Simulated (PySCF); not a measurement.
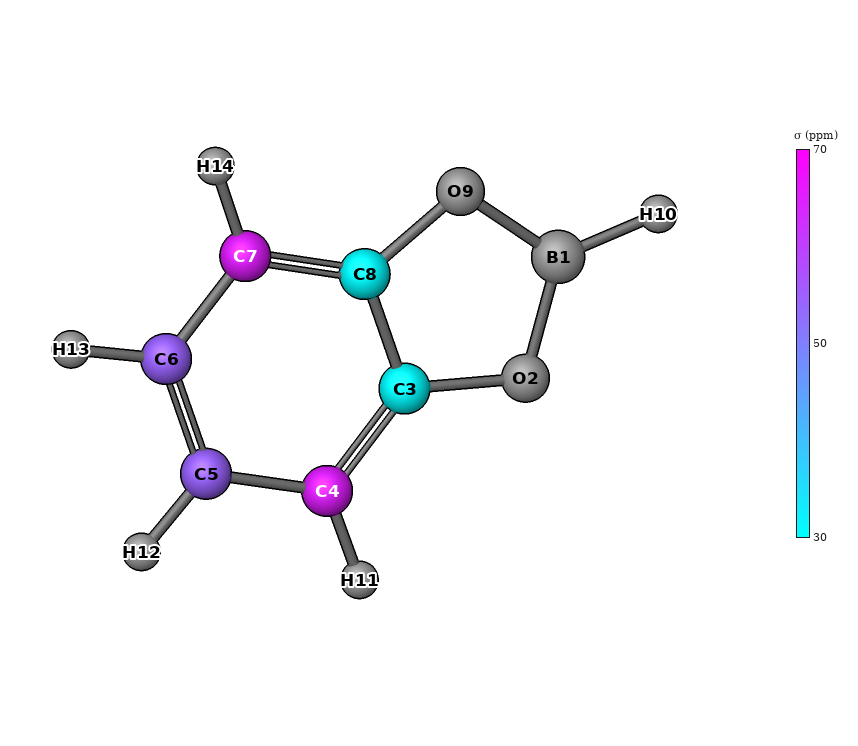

Atoms are coloured by their isotropic NMR shieldings (C only, the others grey). The geometry was computed by an optimisation with PBE0-D3(BJ)/def2-SVP. No frequency run is at hand to confirm it as a minimum. Level of theory: GIAO ωB97X-D/pcSseg-1 NMR shielding, non-relativistic, IEF-PCM chloroform (PySCF 2.14.0).

List the isotropic NMR shieldings of the C atoms.

```tsv
atom	σ (ppm)
C3	30.6
C4	65.2
C5	54.4
C6	54.4
C7	65.2
C8	30.6
```

Cost: the wB97X-D/pcSseg-1 NMR shielding run behind this (14 atoms in its input) took 27 s on one thread of AMD EPYC 7B13, with a peak memory of 0.96 GiB. The host was shared, so the time is rough.
